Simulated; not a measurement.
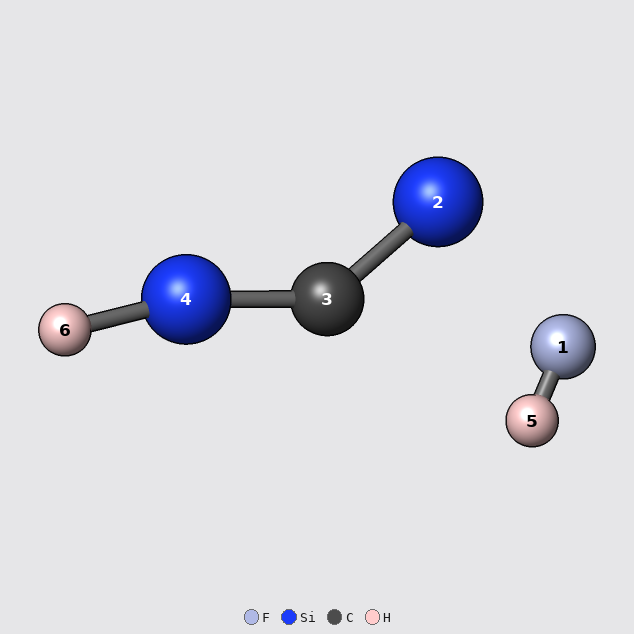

State: charge +1, singlet. The computed structure is the end point of a PBE-D4/def2-SVP optimisation. No frequency run is at hand to confirm it as a minimum.

Which atoms are bonded, and how long are the bonds?

```
  bond  length (Å)
 F1–H5       0.952
Si2–C3       1.784
C3–Si4       1.655
Si4–H6       1.494
```

Timing: a run of the calculation behind this (6 atoms in its input) took 15 s (wall time) on 2 threads of Intel Xeon Platinum 8259CL. The host was shared, so the time is rough. The program was a development build.
